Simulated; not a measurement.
# LaYN2 (built on the sites of a database entry of LaN): the cell at rest

Aim: bring LaYN2 (built on the sites of a database entry of LaN) to small forces and stress, as phonons need.

Program: an electronic-structure code. Level of theory: DFT PBEsol, scalar-relativistic, plane waves, PAW. Results are calculated unless marked as measured.

The structure was built from a prototype and need not be the compound's stable phase.

### Step 1. The structure

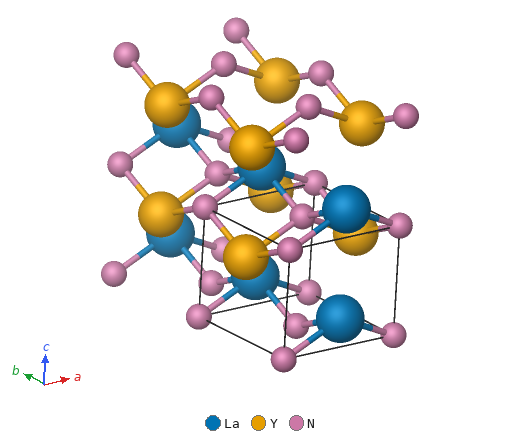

Start, viewed slightly off an axis; lanthanum blue, yttrium orange, nitrogen pink. 1×2×2 cells are drawn. Some periodic images of atoms are drawn too.

### Step 2. A coarse first look

First a cheap look: the gap decides the mesh and the occupations, the pressure tells how far the cell has to move.

File input.yaml:

```yaml
crystal:
  lattice:
    - [4.32342, 0.0, 0.0]
    - [0.0, 4.32342, 0.0]
    - [0.0, 0.0, 3.64232]
  atoms:
    - { symbol: La, position: [0.5, 0.0, 0.26149] }
    - { symbol: "Y", position: [0.0, 0.5, 0.73851] }
    - { symbol: "N", position: [0.5, 0.5, 0.0] }
    - { symbol: "N", position: [0.0, 0.0, 0.0] }
kpoints:
  mp_grid: { grid: [4, 4, 6] }
hamiltonian:
  xc: pbesol
scf:
  occupations: { method: gaussian, width: 0.1 }
output:
  forces: true
  stress: true
  eigenvalues: true
```

Started as:

```sh
$ dft run input.yaml --threads 8 --pin off --max-ram 14336MiB --backend cpu --events-out ev --progress --plain --runs-dir out
```

Numbers of over 12 decimals in the logs are rounded to 6 here.

The program printed:

```text
Engine: dft, aarch64-unknown-linux-gnu
Pseudopotentials: kind: paw
Pseudopotential: La, paw, valence charge 11, recommended cutoff 420 eV (normal), La.paw
Pseudopotential: Y, paw, valence charge 11, recommended cutoff 420 eV (normal), Y.paw
Pseudopotential: N, paw, valence charge 5, recommended cutoff 420 eV (normal), N.paw
Functional definition: PBEsol
  exchange = pbesol_x
[...]
--- Band table (eV; the first three rows and the last of 24) ---
  k-point 0: bands = [... 12 lower, 9.9271, 10.4039, 11.4144, 11.4144, 12.8321, 13.2293, 14.8612, 15.2747]
  k-point 1: bands = [... 12 lower, 9.7147, 9.8011, 11.1220, 11.1220, 13.3225, 13.4296, 15.0995, 15.3598]
  k-point 2: bands = [... 12 lower, 9.3331, 9.3331, 10.5969, 10.5969, 13.9479, 14.6548, 15.8608, 15.8918]
  k-point 23: bands = [... 12 lower, 10.0013, 10.1966, 10.2365, 10.5715, 13.4945, 14.5087, 14.5087, 15.1072]
[key lines of the parts left out:]
SCF converged after 6 iterations
Free energy (F): -10718.344240 eV
Fermi energy:    12.212562 eV
P = ⅓ Tr σ = -3.0601 GPa (-30.601 kbar)
```

It took 0.84 s on 8 threads of Arm Neoverse V1, shared host; peak memory 0.45 GiB; 4.4 s of CPU time.

A gap read on the k-mesh alone can miss the band edges.

This step gave:

```
pressure           : -3.060 GPa
gap on the k-mesh  : 1.250 eV
volume per atom    : 17.02 Å³
direct gap on mesh : 1.418 eV
```

The coarse mesh shows a gap of 1.25 eV and a pressure of -3.1 GPa.

### Step 3. Rough relaxation

The start is far from rest, so a relaxation with loose tolerances brings it close first.

Edit input.yaml of step 2 so:

```diff
@@ -11,3 +11,3 @@
 kpoints:
-  mp_grid: { grid: [4, 4, 6] }
+  mp_grid: { grid: [6, 6, 6] }
 hamiltonian:
@@ -20 +20,6 @@
   eigenvalues: true
+relax:
+  adjacent_minimum: "off"
+  f_tol: 0.05
+  max_steps: 80
+  cell: { stress_tol: 0.5 }
```

The program printed:

```text
[...]
Crystal: 4 atoms, lattice volume = 68.082 Å³
Basis set: ecut = 420 eV, 1325 PW (Γ), exchange–correlation on 60×60×50 points (8 copies of the dense FFT grid, shifted against one another)
Bands: 20, of which v1, the nominal top of the filled ones, is band 16 counted from 1 (15 counted from 0)
Symmetry: 8 space group operations
[...]
k-points: 40 of 216 (time reversal used)
[...]
F+E_penalty+E_count = -10718.50280723 eV   max|allowed force component| = 1.394e-2 eV/Å   (the final SCF, on the basis selected at the relaxed cell)
  cell:  # Å, volume = 66.2258 Å³
    - [4.315153, 0, 0]
    - [0, 4.315153, 0.0]
    - [0, 0.0, 3.556598]
  atoms:
    - { symbol: La, position: [0.5, 0, 0.279222] }
    - { symbol: Y, position: [0, 0.5, 0.763772] }
    - { symbol: N, position: [0.5, 0.5, -0.021497] }
    - { symbol: N, position: [0, 0, -0.021497] }
[key lines of the parts left out:]
SCF converged after 4 iterations
Free energy (F): -10718.502807 eV
Fermi energy:    12.500382 eV
P = ⅓ Tr σ = -0.0568 GPa (-0.568 kbar)
```

Wall time 7.3 s (8 threads); peak memory 0.53 GiB; 49 s of CPU time.

The steps of the relaxation:

```
step  energy less that of the first step (eV)  largest force component (eV/Å)  pressure (GPa)  volume (Å³)
   1                                   0.0000                          1.2464           -2.99        68.08
   2                                  -0.1111                          0.8191            3.00        65.11
   3                                  -0.1126                          0.9307           -2.40        66.17
   4                                  -0.1634                          0.0557            1.42        65.15
   5                                  -0.1655                          0.0141            0.01        66.23
  6*                                  -0.1628                          0.0139           -0.06        66.23
```

Relaxation steps marked * repeat the geometry before them on a plane-wave basis chosen anew for their cell, so energy and pressure can jump there.

Forces are held to the 8 operations that the run works with; a distortion that breaks them can't arise in this run.

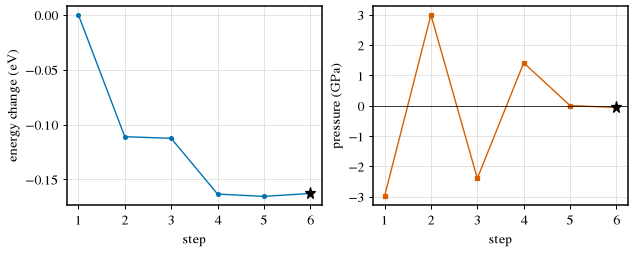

Energy and pressure along the relaxation. Stars mark steps on a basis chosen anew.

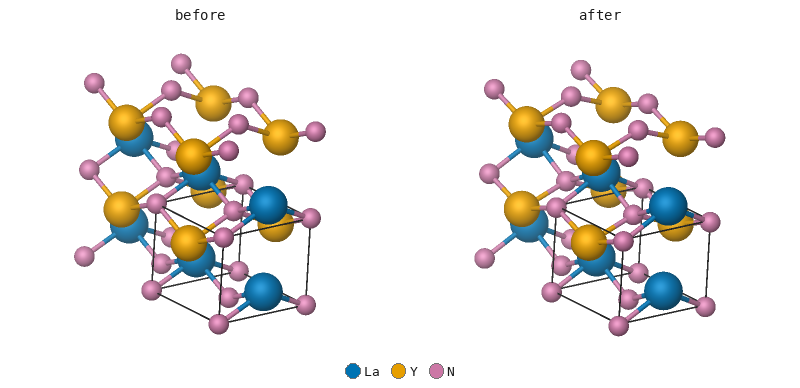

The structure before and after the relaxation, drawn at the same scale.

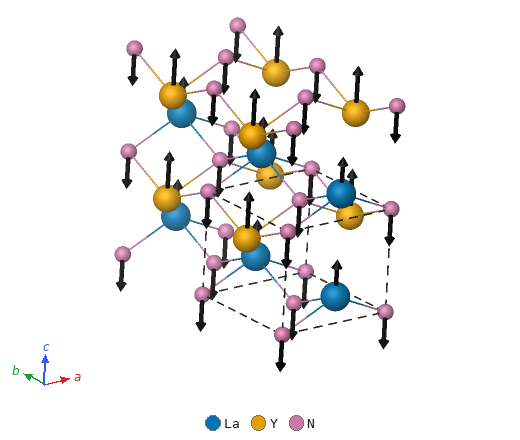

Displacements in the relaxation, exaggerated, measured against the changing cell; the longest in the cell stands for 0.09 Å. 1×2×2 cells are drawn. Some periodic images of atoms are drawn too.

```
conventional cell, symmetrised  before  after  change
                         a (Å)   4.323  4.315  -0.2 %
                         b (Å)   4.323  4.315  -0.2 %
                         c (Å)   3.642  3.557  -2.4 %
              volume (Å³/atom)   17.02  16.56  -2.7 %
```

The atoms that moved most (Å, as changes of fractional coordinates times the final cell):

```
atom     dx     dy      dz  length
  Y2  0.000  0.000   0.090   0.090
  N3  0.000  0.000  -0.076   0.076
  N4  0.000  0.000  -0.076   0.076
 La1  0.000  0.000   0.063   0.063
```

The relaxed structure:

```xyz
4
Lattice="4.3152 0.0000 0.0000 0.0000 4.3152 0.0000 0.0000 0.0000 3.5566" Properties=species:S:1:pos:R:3 pbc="T T T"
La    2.1576    0.0000    0.9931
Y     0.0000    2.1576    2.7164
N     2.1576    2.1576   -0.0765
N     0.0000    0.0000   -0.0765
```

Numbers from this step:

```
pressure           : -0.05678 GPa
gap on the k-mesh  : 1.028 eV
volume per atom    : 16.56 Å³
direct gap on mesh : 1.398 eV
```

In this step the volume went from 17.02 to 16.56 Å³/atom.

### Step 4. Relaxation

The cell and atoms are relaxed, since residual forces and stress would shift the frequencies.

File input.yaml:

```yaml
crystal:
  lattice:
    - [4.3151531577, 0.0, 0.0]
    - [0.0, 4.3151531577, 0.0]
    - [0.0, 0.0, 3.5565981482]
  atoms:
    - { symbol: La, position: [0.5, 0.0, 0.2792221188] }
    - { symbol: "Y", position: [0.0, 0.5, 0.7637720335] }
    - { symbol: "N", position: [0.5, 0.5, -0.0214970761] }
    - { symbol: "N", position: [0.0, 0.0, -0.0214970761] }
kpoints:
  mp_grid: { grid: [6, 6, 6] }
hamiltonian:
  xc: pbesol
scf:
  occupations: { method: gaussian, width: 0.02 }
output:
  forces: true
  stress: true
  eigenvalues: true
relax:
  adjacent_minimum: "off"
  f_tol: 0.005
  max_steps: 80
  cell: { stress_tol: 0.05 }
```

The program printed:

```text
[...]
Crystal: 4 atoms, lattice volume = 66.226 Å³
Basis set: ecut = 420 eV, 1283 PW (Γ), exchange–correlation on 60×60×48 points (8 copies of the dense FFT grid, shifted against one another)
Bands: 20, of which v1, the nominal top of the filled ones, is band 16 counted from 1 (15 counted from 0)
[... 1 set-up line as in the run before ...]
[...]
k-points: 40 of 216 (time reversal used)
[...]
SCF iter   1: F=—  HF=-10718.523284 eV  |F-HF|=—  |Δ(HF+E_count)|=         —  Δρ=1.21e-2  dr2=1.07e-1  ethr=1.77e-3  ⟨swp⟩=5.5  Hψ=3668  notcnv=0
[...]
SCF iter   7: F=-10718.502807 eV  HF=-10718.502807 eV  |F-HF|=5.88e-10  |Δ(HF+E_count)|=   4.97e-8  Δρ=1.80e-6  dr2=1.43e-9  ethr=3.13e-10  ⟨swp⟩=5.2  Hψ=3496  notcnv=0
SCF 1 converged in 7 iterations: F = -10718.502807 eV  dr2 = 1.43e-9
[...]
relax step   1: F+E_penalty+E_count = -10718.50280723 eV  Δ(F+E_penalty+E_count) = +0.000e0 eV  max|allowed force component| = 1.394e-2 eV/Å  Δτ_max = 0.0000 Å  P = -0.057 GPa  Ω = 66.226 Å³  (7 SCF iters, dr2 threshold 1.00e-7 eV, accepted)
Crystal: 4 atoms, lattice volume = 65.980 Å³
[...]
SCF iter   6: F=-10718.503234 eV  HF=-10718.503234 eV  |F-HF|=1.95e-10  |Δ(HF+E_count)|=   1.18e-9  Δρ=8.85e-7  dr2=4.77e-10  ethr=2.61e-11  ⟨swp⟩=2.0  Hψ=3005  notcnv=0
SCF 2 converged in 6 iterations: F = -10718.503234 eV  dr2 = 4.77e-10
relax step   2: F+E_penalty+E_count = -10718.50323359 eV  Δ(F+E_penalty+E_count) = -4.264e-4 eV  max|allowed force component| = 1.074e-2 eV/Å  Δτ_max = 0.0060 Å  P = +0.082 GPa  Ω = 65.980 Å³  energy of the carried Pulay correction = +4.314e-4 eV  (6 SCF iters, dr2 threshold 1.56e-8 eV, rejected (line search))
Crystal: 4 atoms, lattice volume = 66.129 Å³
[...]
SCF iter   7: F=-10718.503027 eV  HF=-10718.503027 eV  |F-HF|=1.82e-12  |Δ(HF+E_count)|=  7.28e-12  Δρ=7.06e-8  dr2=3.03e-12  ethr=1.00e-12  ⟨swp⟩=5.1  Hψ=3039  notcnv=0
SCF 3 converged in 7 iterations: F = -10718.503027 eV  dr2 = 3.03e-12
relax step   3: F+E_penalty+E_count = -10718.50302657 eV  Δ(F+E_penalty+E_count) = -2.193e-4 eV  max|allowed force component| = 8.067e-4 eV/Å  Δτ_max = 0.0027 Å  P = -0.018 GPa  Ω = 66.129 Å³  energy of the carried Pulay correction = +1.691e-4 eV  (7 SCF iters, accepted)
[...]
SCF iter   1: F=—  HF=-10718.502836 eV  |F-HF|=—  |Δ(HF+E_count)|=         —  Δρ=7.67e-6  dr2=6.56e-9  ethr=1.41e-7  ⟨swp⟩=3.0  Hψ=5995  notcnv=0
eigensolver tolerance schedule: the retry pair's looser diagonalisation over-reported the residual by 6859.29 of it (diagonalisation noise at 0.45 of the residual, at the tolerance the schedule requests for it); recorded, not acted on — ethr = c·dr2/N_el stays at c = 1.0e-1
[...]
SCF iter   2: F=—  HF=-10718.502871 eV  |F-HF|=—  |Δ(HF+E_count)|=   3.54e-5  Δρ=3.82e-6  dr2=2.31e-9  ethr=2.05e-11  ⟨swp⟩=3.1  Hψ=1747  notcnv=0
[...]
SCF iter   4: F=-10718.502871 eV  HF=-10718.502871 eV  |F-HF|=1.27e-11  |Δ(HF+E_count)|=   1.17e-9  Δρ=1.88e-7  dr2=5.03e-12  ethr=1.00e-12  ⟨swp⟩=4.0  Hψ=3369  notcnv=0
SCF 4 converged in 4 iterations: F = -10718.502871 eV  dr2 = 5.03e-12
relax step   4: F+E_penalty+E_count = -10718.50287148 eV  Δ(F+E_penalty+E_count) = +1.551e-4 eV  max|allowed force component| = 8.230e-4 eV/Å  Δτ_max = 0.0000 Å  P = -0.022 GPa  Ω = 66.129 Å³  stress off target by 2.59e-2 GPa  SCF on the basis re-selected at this cell (its energy is not comparable with the rows above)  (4 SCF iters)
[...]
SCF converged after 4 iterations
Free energy (F): -10718.502871 eV
[...]
Internal energy: -10718.502871 eV  (E = F + TS)
E sigma→0 (E₀):  -10718.502871 eV
Fermi energy:    12.525311 eV
[...]
--- Forces (eV/Å), atoms counted from 1 ---
  atom   1  La     0.00000000    -0.00000000     0.00055200
  atom   2  Y     -0.00000000     0.00000000    -0.00082310
  atom   3  N      0.00000000     0.00000000     0.00013537
  atom   4  N     -0.00000000    -0.00000000     0.00013537
  max |Σ_I F_I| component: 3.57e-7 eV/Å
--- Stress (GPa, compression-positive) ---
       -0.019578       0.000000      -0.000000
        0.000000      -0.019578       0.000000
       -0.000000       0.000000      -0.025890
  P = ⅓ Tr σ = -0.0217 GPa (-0.217 kbar)
--- Band table (eV; the first three rows and the last of 40) ---
  k-point 0: bands = [... 12 lower, 10.4415, 10.9089, 11.7979, 11.7979, 13.2083, 13.5543, 15.2378, 15.3702]
  k-point 1: bands = [... 12 lower, 10.1792, 10.2614, 11.4955, 11.4955, 13.6864, 13.7651, 15.4771, 15.7578]
  k-point 2: bands = [... 12 lower, 9.6847, 9.6847, 10.9869, 10.9869, 14.3040, 14.9952, 16.0993, 16.1503]
  k-point 39: bands = [... 12 lower, 10.3393, 10.4349, 10.4755, 10.9378, 13.6610, 15.1716, 15.1716, 15.8357]
--- Relaxed structure (3 steps of the walk, 2 accepted, 1 SCFs on fresh bases) ---
[...]
cell:  # Å, volume = 66.1293 Å³
    - [4.314548, 0.0, 0]
    - [0.0, 4.314548, 0.0]
    - [0, 0.0, 3.552412]
  atoms:
    - { symbol: La, position: [0.5, 0.0, 0.279618] }
    - { symbol: Y, position: [0, 0.5, 0.763001] }
    - { symbol: N, position: [0.5, 0.5, -0.021309] }
    - { symbol: N, position: [0, 0.0, -0.021309] }
```

The job ended after 4.6 s (8 threads; peak memory 0.53 GiB; 30 s of CPU time).

Step by step:

```
step  energy less that of the first step (eV)  largest force component (eV/Å)  pressure (GPa)  volume (Å³)
   1                                   0.0000                          0.0139           -0.06        66.23
   2                                  -0.0004                          0.0107            0.08        65.98
   3                                  -0.0002                          0.0008           -0.02        66.13
  4*                                  -0.0001                          0.0008           -0.02        66.13
```

Relaxation steps marked * repeat the geometry before them on a plane-wave basis chosen anew for their cell, so energy and pressure can jump there. Relaxation step 2 was tried and not accepted.

The run keeps the 8 symmetry operations that it works with, so distortions that break them were not tested.

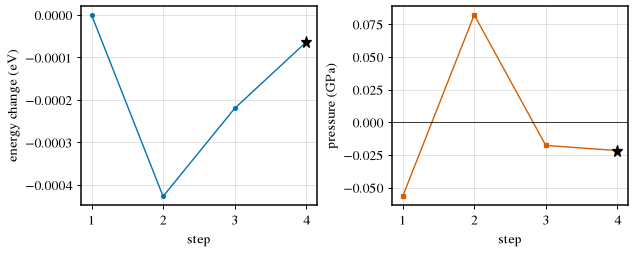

Energy and pressure along the relaxation. Stars mark steps on a basis chosen anew.

```
conventional cell, symmetrised  before  after  change
                         a (Å)   4.315  4.315  -0.0 %
                         b (Å)   4.315  4.315  -0.0 %
                         c (Å)   3.557  3.552  -0.1 %
              volume (Å³/atom)   16.56  16.53  -0.1 %
```

Final coordinates:

```xyz
4
Lattice="4.3145 0.0000 0.0000 0.0000 4.3145 0.0000 0.0000 0.0000 3.5524" Properties=species:S:1:pos:R:3 pbc="T T T"
La    2.1573    0.0000    0.9933
Y     0.0000    2.1573    2.7105
N     2.1573    2.1573   -0.0757
N     0.0000    0.0000   -0.0757
```

Numbers from this step:

- pressure: -0.02168 GPa
- gap on the k-mesh: 1.037 eV
- volume per atom: 16.53 Å³
- direct gap on mesh: 1.410 eV

In this step the volume went from 16.56 to 16.53 Å³/atom.

### Step 5. Relaxing to small forces for the phonons

Phonons need a cell at rest on their own settings, so the relaxation is repeated with tight tolerances on forces and stress on the k mesh and occupations of the first response run.

File input.yaml:

```yaml
crystal:
  lattice:
    - [4.3145484254, 0.0, 0.0]
    - [0.0, 4.3145484254, 0.0]
    - [0.0, 0.0, 3.55241203]
  atoms:
    - { symbol: La, position: [0.5, 0.0, 0.2796178452] }
    - { symbol: "Y", position: [0.0, 0.5, 0.7630007448] }
    - { symbol: "N", position: [0.5, 0.5, -0.021309295] }
    - { symbol: "N", position: [0.0, 0.0, -0.021309295] }
kpoints:
  mp_grid: { grid: [6, 6, 6] }
hamiltonian:
  xc: pbesol
scf:
  occupations: { method: fixed }
output:
  forces: true
  stress: true
  eigenvalues: true
relax:
  adjacent_minimum: "off"
  f_tol: 0.001
  max_steps: 60
  cell: { stress_tol: 0.01 }
```

The program printed:

```text
[...]
Crystal: 4 atoms, lattice volume = 66.129 Å³
Basis set: ecut = 420 eV, 1283 PW (Γ), exchange–correlation on 60×60×48 points (8 copies of the dense FFT grid, shifted against one another)
Bands: 20, of which v1, the nominal top of the filled ones, is band 16 counted from 1 (15 counted from 0)
[... 1 set-up line as in the run before ...]
[...]
k-points: 40 of 216 (time reversal used)
[...]
--- Relaxed structure (3 steps of the walk, 2 accepted, 1 SCFs on fresh bases) ---
[...]
cell:  # Å, volume = 66.0999 Å³
    - [4.314314, 0, -3.008012386742165e-19]
    - [0, 4.314314, 0]
    - [-2.476666926750559e-19, 0, 3.551220]
  atoms:
    - { symbol: La, position: [0.5, 0, 0.279747] }
    - { symbol: Y, position: [0, 0.5, 0.762866] }
    - { symbol: N, position: [0.5, 0.5, -0.021306] }
    - { symbol: N, position: [0, 0, -0.021306] }
[key lines of the parts left out:]
SCF converged after 5 iterations
Free energy (F): -10718.502866 eV
Fermi energy:    12.013547 eV
P = ⅓ Tr σ = -0.0002 GPa (-0.002 kbar)
```

Wall time 4.5 s (8 threads); peak memory 0.53 GiB.

Little changed from the start: no atom moved by 0.005 Å and no cell edge by 0.1 %.

Numbers from this step:

| Item | Value |
| --- | --- |
| pressure | -2.39e-4 GPa |
| gap on the k-mesh | 1.038 eV |
| volume per atom | 16.52 Å³ |
| direct gap on mesh | 1.413 eV |

The largest force component left is 0.79 meV/Å and the pressure is 0.000 GPa, within the tolerances set. The cell now holds 16.52 Å³/atom.

### Step 6. What came out

```yaml
space_group_after_relaxation_within_0p01_a: P4mm
lattice_constant_a: 4.314 Å
lattice_constant_b: 4.314 Å
lattice_constant_c: 3.551 Å
volume_per_atom: 16.5 Å³
gap_on_the_k_mesh: 1.04 eV
```

**Reading.** The largest force component left is 0.79 meV/Å and the pressure is 0.000 GPa, within the tolerances set. The cell now holds 16.52 Å³/atom. The relaxation keeps the symmetry of its start, so it says nothing on stability against lower symmetry. Spin-orbit coupling is left out, which can matter for the heavy elements here. The starting cell was built on a prototype and not taken from a measurement, so the phase need not exist.

[Logs are printed without paths, hosts, clocks, repeated set-up lines and the standing remarks that a program may print on its own settings, such as how far it seeks lower states.]

[Hosts, paths, dates, database ids (printed as entryN), source tags and the programs' standing remarks are cut or masked in the printed files.]
